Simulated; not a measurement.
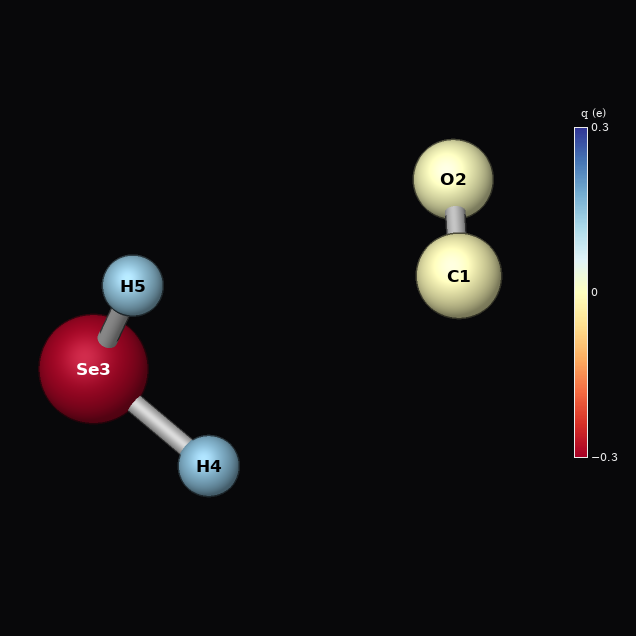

Atoms are coloured by their Mulliken charges. Computed geometry: PBE0-D4/def2-TZVP optimisation. No frequency run is at hand to confirm it as a minimum. Method: RKS PBE0-D4/def2-TZVP.

Which atom carries the highest charge (most positive or least negative)?

H4, H5 (0.15 e).

And the lowest?

Se3 (−0.29 e).

List the Mulliken charges.

```tsv
atom	value (e)
C1	−0.01
O2	0.00
Se3	−0.29
H4	0.15
H5	0.15
```

Mulliken values depend strongly on the basis set and can even reverse the polarity of a bond.

Run time: the PBE0-D4/def2-TZVP run behind this (5 atoms in its input) took 60 s on 2 threads of Arm Neoverse V1. The host was shared with other jobs. The program was a development build.
